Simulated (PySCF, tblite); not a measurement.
# C4H9BF2O: geometry, infrared bands and NMR shifts

Wanted: the infrared bands and NMR shifts of C4H9BF2O (`CB[C@H](OC)C(F)F`), by calculation.

Programs: tblite 0.8.0 and PySCF 2.14.0, with density-fitted response routines of our own. Each step states its level of theory. These are calculated values for one molecule in the gas phase, unless marked as measured. Atoms are numbered from 0 throughout.

## (1) The molecule as given

17 atoms, charge 0, multiplicity 1; geometry from: force field or distance geometry start.

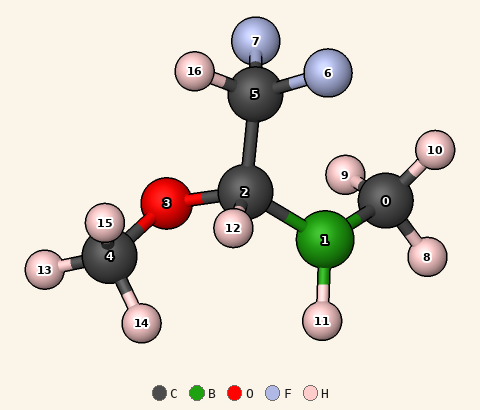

As it starts; carbon dark grey, boron green, oxygen red, fluorine light blue, hydrogen pink, atoms numbered.

## (2) Relaxing the molecule with GFN2-xTB

The job: settings as JSON, then the geometry in Å.

```
{"job": {"kind": "relax", "xc": "GFN2-xTB", "basis": "xTB"}, "charge": 0, "multiplicity": 1}
C      2.404100     0.111500    -0.364300
B      1.133700    -0.443000     0.388000
C     -0.323600     0.092300     0.296500
O     -0.972000    -0.467500    -0.799600
C     -2.007600    -1.265500    -0.269800
C     -0.498900     1.566800     0.214800
F      0.011600     2.260800     1.305600
F     -0.038100     2.121100    -0.973200
H      3.240500    -0.621700    -0.225100
H      2.245100     0.190800    -1.456900
H      2.794100     1.060500     0.049000
H      1.201600    -1.597500     0.752000
H     -0.891400    -0.286300     1.209400
H     -2.579200    -1.769000    -1.072300
H     -1.535400    -2.094100     0.310100
H     -2.596500    -0.635200     0.412600
H     -1.595100     1.788200     0.213100
```

Run with:

```
$ OMP_NUM_THREADS=1 python probes_run.py task.json out
```

One launch serves the whole session: the jobs run in the order shown.

Output:

```text
step      E/eV     max force
  0    -758.21229    2.375
  1    -758.48413    1.212
  2    -758.60175    0.703
  3    -758.68001    0.629
  4    -758.74745    0.494
  5    -758.77986    0.339
  6    -758.80638    0.435
  7    -758.83158    0.429
  8    -758.85710    0.451
  9    -758.87724    0.369
 10    -758.89062    0.268
 11    -758.89783    0.188
 12    -758.90226    0.182
 13    -758.90610    0.173
 14    -758.90996    0.166
 15    -758.91383    0.152
 16    -758.91751    0.136
 17    -758.92127    0.143
 18    -758.92576    0.182
 19    -758.93078    0.209
 20    -758.93499    0.173
 21    -758.93773    0.120
 22    -758.93962    0.097
 23    -758.94150    0.121
 24    -758.94344    0.122
 25    -758.94494    0.097
 26    -758.94601    0.084
 27    -758.94700    0.078
 28    -758.94819    0.099
 29    -758.94941    0.088
 30    -758.95034    0.064
 31    -758.95099    0.053
 32    -758.95157    0.068
 33    -758.95212    0.061
 34    -758.95255    0.051
 35    -758.95278    0.037
 36    -758.95292    0.031
 37    -758.95302    0.029
 38    -758.95313    0.024
 39    -758.95323    0.027
 40    -758.95335    0.031
 41    -758.95348    0.032
 42    -758.95361    0.029
 43    -758.95373    0.030
 44    -758.95386    0.040
 45    -758.95401    0.045
 46    -758.95420    0.039
 47    -758.95439    0.034
 48    -758.95454    0.031
 49    -758.95466    0.025
 50    -758.95478    0.028
 51    -758.95491    0.028
 52    -758.95503    0.028
 53    -758.95514    0.028
 54    -758.95526    0.030
 55    -758.95545    0.046
 56    -758.95570    0.052
 57    -758.95599    0.041
 58    -758.95626    0.041
 59    -758.95654    0.043
 60    -758.95687    0.053
 61    -758.95725    0.055
 62    -758.95767    0.044
 63    -758.95814    0.055
 64    -758.95889    0.071
 65    -758.96035    0.133
 66    -758.96246    0.177
 67    -758.96435    0.151
 68    -758.96327    0.294
 69    -758.96963    0.143
 70    -758.97194    0.112
 71    -758.97738    0.243
 72    -758.98060    0.223
 73    -758.98401    0.153
 74    -758.98668    0.185
 75    -758.99033    0.195
 76    -758.99243    0.180
 77    -758.99494    0.108
 78    -758.99603    0.089
 79    -758.99726    0.096
 80    -758.99869    0.078
 81    -758.99983    0.072
 82    -759.00075    0.084
 83    -759.00247    0.099
 84    -759.00455    0.142
 85    -759.00669    0.096
 86    -759.00775    0.141
 87    -759.00932    0.090
 88    -759.01041    0.098
 89    -759.01252    0.092
 90    -759.01391    0.095
 91    -759.01665    0.107
 92    -759.01897    0.087
 93    -759.01982    0.170
 94    -759.02090    0.161
 95    -759.02334    0.118
 96    -759.02465    0.117
 97    -759.02664    0.116
 98    -759.02809    0.078
 99    -759.02953    0.083
100    -759.03118    0.080
101    -759.03226    0.078
102    -759.03298    0.122
103    -759.03365    0.062
104    -759.03419    0.045
105    -759.03480    0.049
106    -759.03530    0.062
107    -759.03625    0.064
108    -759.03716    0.076
109    -759.03801    0.079
110    -759.03898    0.115
111    -759.04014    0.078
112    -759.04177    0.107
113    -759.04373    0.125
114    -759.04640    0.138
115    -759.04978    0.145
116    -759.05313    0.140
117    -759.05579    0.143
118    -759.05749    0.110
119    -759.05889    0.095
120    -759.06008    0.074
121    -759.06095    0.077
122    -759.06178    0.090
123    -759.06271    0.075
124    -759.06344    0.062
125    -759.06416    0.066
126    -759.06479    0.055
127    -759.06527    0.057
128    -759.06570    0.045
129    -759.06617    0.070
130    -759.06676    0.063
131    -759.06741    0.060
132    -759.06808    0.054
133    -759.06860    0.058
134    -759.06911    0.047
135    -759.06945    0.037
136    -759.06976    0.030
137    -759.06998    0.034
138    -759.07028    0.039
139    -759.07069    0.057
140    -759.07143    0.086
141    -759.07246    0.114
142    -759.07364    0.081
143    -759.07448    0.064
144    -759.07484    0.055
145    -759.07519    0.035
146    -759.07553    0.043
147    -759.07586    0.033
148    -759.07609    0.036
149    -759.07628    0.043
150    -759.07651    0.042
151    -759.07676    0.047
152    -759.07696    0.035
153    -759.07714    0.036
154    -759.07728    0.029
155    -759.07745    0.030
156    -759.07760    0.021
157    -759.07774    0.020
158    -759.07785    0.014
159    -759.07790    0.018
160    -759.07793    0.006
```

Step by step: (not every step is listed)

| step | energy from step 0 (eV) | largest force (eV/Å) |
| --- | --- | --- |
| 0 | 0.0000 | 2.3748 |
| 1 | -0.2718 | 1.2115 |
| 2 | -0.3895 | 0.7026 |
| 3 | -0.4677 | 0.6289 |
| 4 | -0.5352 | 0.4941 |
| 5 | -0.5676 | 0.3390 |
| 6 | -0.5941 | 0.4354 |
| 7 | -0.6193 | 0.4287 |
| 8 | -0.6448 | 0.4509 |
| 22 | -0.7273 | 0.0972 |
| 36 | -0.7406 | 0.0309 |
| 50 | -0.7425 | 0.0276 |
| 64 | -0.7466 | 0.0710 |
| 78 | -0.7837 | 0.0889 |
| 92 | -0.8067 | 0.0866 |
| 106 | -0.8230 | 0.0621 |
| 120 | -0.8478 | 0.0744 |
| 134 | -0.8568 | 0.0467 |
| 148 | -0.8638 | 0.0364 |
| 155 | -0.8652 | 0.0304 |
| 156 | -0.8653 | 0.0210 |
| 157 | -0.8654 | 0.0196 |
| 158 | -0.8656 | 0.0136 |
| 159 | -0.8656 | 0.0178 |
| 160 | -0.8656 | 0.0059 |

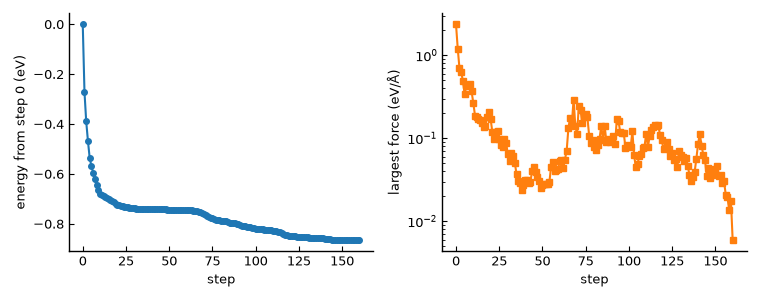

Energy and largest force along the relaxation.

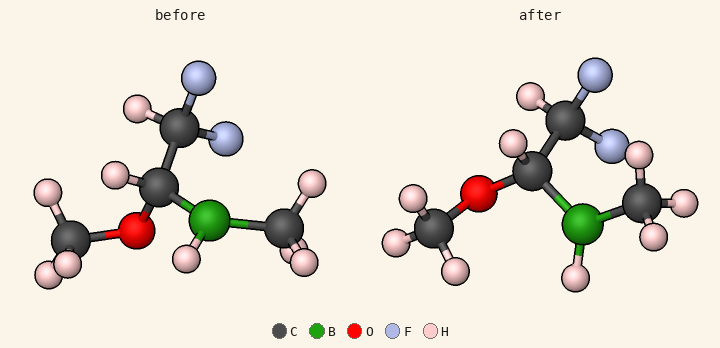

The geometry before (left) and after (right).

Close pairs (by a distance rule), those that changed most:

```csv
bond,before (Å),after (Å),change (Å)
C2–C5,1.487,1.535,+0.048
B1–C2,1.555,1.601,+0.046
B1–H11,1.212,1.169,-0.043
C2–O3,1.391,1.428,+0.037
C5–F6,1.390,1.355,-0.035
C5–F7,1.390,1.355,-0.034
C0–H8,1.121,1.088,-0.033
C2–H12,1.140,1.107,-0.033
```

The end geometry stands in the next job.

## (3) Vibrational analysis with GFN2-xTB

The job: settings as JSON, then the geometry in Å.

```
{"job": {"kind": "ir", "xc": "GFN2-xTB", "basis": "xTB"}, "charge": 0, "multiplicity": 1}
C      2.303407     0.020634     0.216617
B      0.936600    -0.485543    -0.337537
C     -0.415660     0.239588     0.118410
O     -1.633812    -0.276110    -0.420495
C     -1.984743    -1.531057     0.100132
C     -0.403641     1.724421    -0.269180
F      0.283180     2.459760     0.639009
F      0.211368     1.946270    -1.456180
H      2.997880    -0.788120     0.435201
H      2.778004     0.604373    -0.575117
H      2.237451     0.667746     1.087212
H      0.883437    -1.355342    -1.116993
H     -0.501064     0.236318     1.222302
H     -2.916712    -1.812686    -0.385352
H     -1.219629    -2.285960    -0.110076
H     -2.138355    -1.478880     1.186424
H     -1.424709     2.126618    -0.344287
```

Output:

```text
mode    cm-1     km/mol
  1      42.8      1.40
  2      61.1      5.13
  3      82.5      2.37
  4     105.2      3.02
  5     156.3      0.56
  6     176.7      0.05
  7     196.0      0.46
  8     272.8      9.96
  9     321.9      1.14
 10     354.2      8.24
 11     455.3      1.11
 12     507.1     17.35
 13     564.2     23.47
 14     642.0     14.74
 15     748.7     14.02
 16     831.1     77.34
 17     892.2      2.72
 18     966.3     73.20
 19     995.5    128.36
 20    1031.4     16.66
 21    1040.0     83.78
 22    1106.1     19.78
 23    1111.4    217.28
 24    1133.7      2.83
 25    1144.5     88.73
 26    1163.4     21.01
 27    1199.0     78.14
 28    1246.3     15.50
 29    1287.1     26.42
 30    1309.1      7.94
 31    1373.8     52.33
 32    1403.4      0.23
 33    1461.0      7.78
 34    1465.5      6.31
 35    1483.3      1.29
 36    1488.7      4.01
 37    2660.5     92.62
 38    2788.6     46.79
 39    2889.0     58.94
 40    2907.3     23.76
 41    2933.0     44.88
 42    2983.8      6.98
 43    3027.2     17.88
 44    3031.4     15.76
 45    3049.0     21.56
```

Which atoms move in the most intense modes:

```csv
cm⁻¹,km/mol,atoms
831,77.3,"B1 24 %, H11 17 %, H8 17 %, C2 12 %"
966,73.2,"H12 22 %, C5 18 %, C2 16 %, F7 14 %"
996,128.4,"C2 27 %, C5 13 %, C4 13 %, H13 12 %"
1040,83.8,"C5 42 %, F6 19 %, C2 15 %"
1111,217.3,"O3 34 %, C4 20 %, C5 17 %"
1144,88.7,"B1 33 %, H11 16 %, H12 11 %"
1199,78.1,"C2 26 %, H12 16 %, C5 15 %, H16 12 %"
2660,92.6,H11 92 %
```

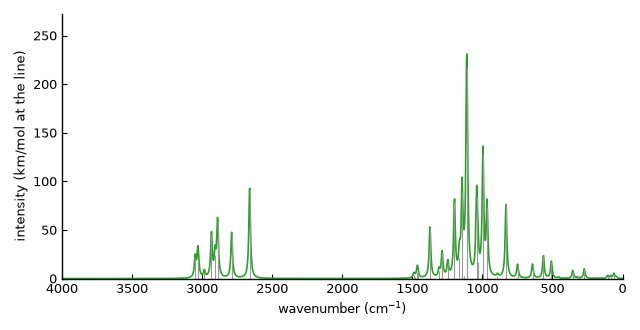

The infrared spectrum from these modes, unscaled. Lines are broadened to a width of 14 cm⁻¹ (Lorentzian).

## (4) Nuclear shieldings: PBE0/pcSseg-1

Same as in step 3 but for these lines:

```diff
@@ -1,2 +1,2 @@
-{"job": {"kind": "ir", "xc": "GFN2-xTB", "basis": "xTB"}, "charge": 0, "multiplicity": 1}
+{"job": {"kind": "nmr", "xc": "PBE0", "basis": "pcSseg-1"}, "charge": 0, "multiplicity": 1}
 C      2.303407     0.020634     0.216617
```

Method: GIAO PBE0/pcSseg-1 NMR shielding, non-relativistic, gas phase.

Output:

```text
coarse grid: 14272 points
cycle   1  E = -456.8346443898  dE =  8.552e-01  |g| = 8.483e-01  |ddm| = 3.423e+00
cycle   2  E = -456.7205215666  dE =  1.141e-01  |g| = 1.208e+00  |ddm| = 1.381e+00
cycle   3  E = -456.9623675659  dE = -2.418e-01  |g| = 9.143e-02  |ddm| = 8.740e-01
cycle   4  E = -456.9637185298  dE = -1.351e-03  |g| = 4.170e-02  |ddm| = 8.702e-02
cycle   5  E = -456.9640772686  dE = -3.587e-04  |g| = 9.119e-03  |ddm| = 3.483e-02
cycle   6  E = -456.9640885937  dE = -1.133e-05  |g| = 3.899e-03  |ddm| = 8.966e-03
cycle   7  E = -456.9640913109  dE = -2.717e-06  |g| = 3.275e-04  |ddm| = 3.068e-03
final grid: 138808 points
cycle   8  E = -457.0328475494  dE = -4.738e-05  |g| = 1.213e-02  |ddm| = 2.777e-02
cycle   9  E = -457.0328233133  dE =  2.424e-05  |g| = 1.711e-02  |ddm| = 1.829e-02
cycle  10  E = -457.0328763330  dE = -5.302e-05  |g| = 1.482e-03  |ddm| = 1.109e-02
cycle  11  E = -457.0328767943  dE = -4.613e-07  |g| = 2.167e-04  |ddm| = 1.475e-03
cycle  12  E = -457.0328768011  dE = -6.767e-09  |g| = 1.177e-04  |ddm| = 2.196e-04
cycle  13  E = -457.0328768029  dE = -1.882e-09  |g| = 2.196e-05  |ddm| = 7.478e-05
cycle  14  E = -457.0328768030  dE = -8.356e-11  |g| = 5.876e-06  |ddm| = 2.023e-05
converged SCF energy = -457.0328768030

GIAO shielding tensors (ppm)
atom      isotropic    diamagn.    paramagn.     s11        s22        s33       span
  0 C      172.988     253.661     -80.673    143.326    179.051    196.587     53.261
  1 B        7.466     191.697    -184.231    -69.747    -30.124    122.267    192.013
  2 C       94.476     252.072    -157.596     78.428     87.859    117.139     38.711
  3 O      309.981     396.700     -86.719    275.314    298.935    355.694     80.380
  4 C      126.505     244.766    -118.261     94.211    103.307    181.998     87.787
  5 C       58.924     239.451    -180.527     47.566     61.943     67.263     19.697
  6 F      300.789     473.689    -172.900    199.616    317.561    385.191    185.575
  7 F      305.590     474.658    -169.068    218.290    337.922    360.558    142.267
  8 H       30.418      29.139       1.279     26.627     27.915     36.711     10.083
  9 H       30.771      29.234       1.537     26.276     29.640     36.396     10.120
 10 H       30.009      31.926      -1.917     26.093     30.712     33.222      7.129
 11 H       23.359      30.937      -7.579     16.035     26.442     27.598     11.563
 12 H       27.979      33.215      -5.236     24.034     27.292     32.610      8.576
 13 H       27.700      28.146      -0.446     23.867     25.178     34.054     10.186
 14 H       28.053      30.107      -2.054     24.016     26.415     33.728      9.712
 15 H       28.590      29.546      -0.956     24.880     26.448     34.443      9.563
 16 H       25.299      28.425      -3.127     23.436     24.981     27.479      4.044
```

Run time: 69 s. Hardware: 1 thread of Intel Xeon at 2.50GHz, shared host; peak memory 0.82 GiB.

The references, computed at this level on geometries of the same kind, shield at (ppm): 1H TMS 31.72, 13C TMS 186.9, 19F CFCl3 170.9, 17O H2O 336.1, 11B BF3·OEt2 100.1. Their shielding less the atom's gives the shift. The references are single molecules in the gas phase, so shifts against H2O, NH3, PH3, H3PO4 or CFCl3 are not on the usual liquid scales and can be off by tens of ppm. Atoms listed in one row are averaged.

| atoms | environment | σ (ppm) | δ (ppm) | δ scaled to CDCl3 |
| --- | --- | --- | --- | --- |
| C5 | sp3 CH bonded to 2 F | 58.9 | 128.0 | 123.0 |
| C2 | sp3 CH bonded to B and O | 94.5 | 92.4 | 88.3 |
| C4 | methyl carbon bonded to O | 126.5 | 60.4 | 57.1 |
| C0 | methyl carbon bonded to B | 173.0 | 13.9 | 11.7 |
| H11 | hydrogen on a boron bonded to 2 C | 23.36 | 8.36 | – |
| H16 | hydrogen on an sp3 CH bonded to 2 F | 25.30 | 6.42 | 6.16 |
| H12 | hydrogen on an sp3 CH bonded to B and O | 27.98 | 3.74 | 3.63 |
| H13, H14, H15 | hydrogen on a methyl carbon bonded to O | 28.11 | 3.60 | 3.50 |
| H8, H9, H10 | hydrogen on a methyl carbon bonded to B | 30.40 | 1.32 | 1.35 |
| B1 | boron bonded to 2 C, H | 7.5 | 92.6 | – |
| O3 | ether oxygen | 310.0 | 26.1 | – |
| F6 | fluorine of a CF2 group | 300.8 | -129.8 | – |
| F7 | fluorine of a CF2 group | 305.6 | -134.6 | – |

The scaled column applies a straight-line fit of computed shieldings to shifts measured in CDCl3, and one for carbons that bear F (root-mean-square error 0.16 ppm for H, 1.9 ppm for C).

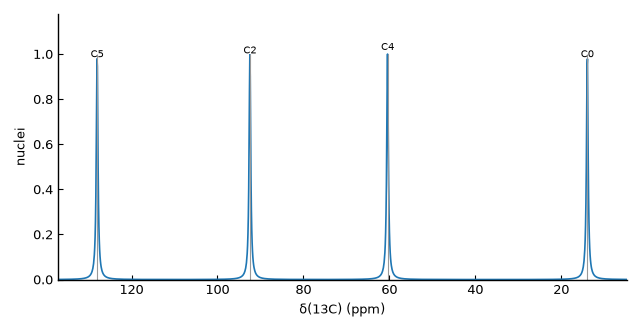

13C lines at the computed shifts, without couplings. Lines are broadened to a width of 0.46 ppm (Lorentzian).

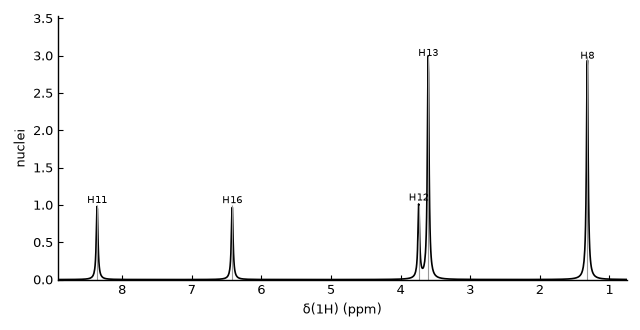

1H lines at the computed shifts, without couplings. Lines are broadened to a width of 0.03 ppm (Lorentzian).

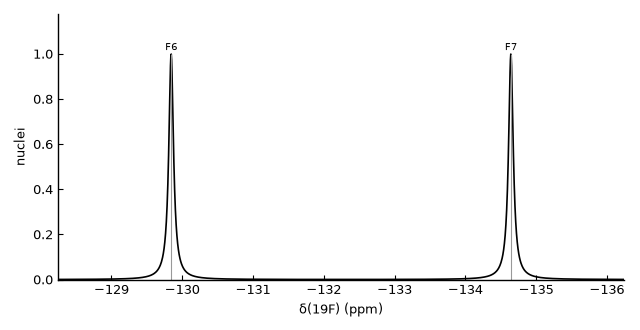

19F lines at the computed shifts, without couplings. Lines are broadened to a width of 0.08 ppm (Lorentzian).

The run also stored atomic charges by several schemes (e):

```csv
atoms,Mulliken,IAO,Hirshfeld,ESP fit
C0,-0.52,-0.58,-0.20,-0.72
B1,0.30,0.20,0.18,0.51
C2,-0.15,-0.08,-0.04,-0.07
O3,-0.53,-0.40,-0.15,-0.36
C4,-0.02,-0.20,-0.04,-0.11
C5,0.52,0.45,0.15,0.29
F6,-0.31,-0.31,-0.10,-0.22
F7,-0.30,-0.30,-0.10,-0.20
```

Mulliken charges:

C0 -0.52; B1 0.30; C2 -0.15; O3 -0.53; C4 -0.02; C5 0.52; F6 -0.31; F7 -0.30; H8 0.14; H9 0.15; H10 0.13; H11 0.04; H12 0.13; H13 0.13; H14 0.09; H15 0.09; H16 0.12

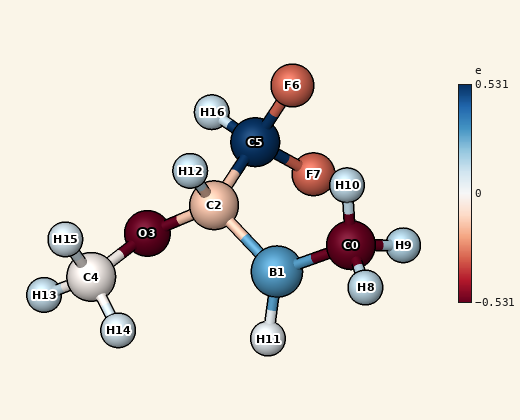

Mulliken charges, as colours on the atoms.

Mayer bond orders: C0–B1 1.07, B1–C2 0.91, C2–O3 0.86, O3–C4 0.94, C2–C5 1.00, C5–F6 0.94, C5–F7 0.95.

## (5) Results

| quantity | value |
| --- | --- |
| strongest single infrared mode (GFN2-xTB) | 1111 cm⁻¹, 217 km/mol |
| zero-point energy (GFN2-xTB) | 80.2 kcal/mol |
| 13C shifts against TMS (PBE0/pcSseg-1) | 128.0, 92.4, 60.4, 13.9 ppm |
| 1H shifts against TMS (PBE0/pcSseg-1, means over atoms taken as alike) | 8.36, 6.42, 3.74, 3.60, 1.32 ppm |
| 11B shifts against BF3·OEt2 (PBE0/pcSseg-1) | 92.6 ppm |
| 17O shifts against H2O (PBE0/pcSseg-1) | 26.1 ppm |
| 19F shifts against CFCl3 (PBE0/pcSseg-1) | -129.8, -134.6 ppm |

**Reading.** Over 160 steps the energy fell by 0.866 eV; of the close pairs, C2–C5 changed most, 1.487 to 1.535 Å. No mode is imaginary among the 45: a minimum at this level. The strongest single mode, at 1111 cm⁻¹, has its largest shares on O3, C4 and C5 (the list is cut at 3 atoms). Unscaled tight-binding wavenumbers are off by several per cent, some by more. Its intensities can rank the bands wrongly.
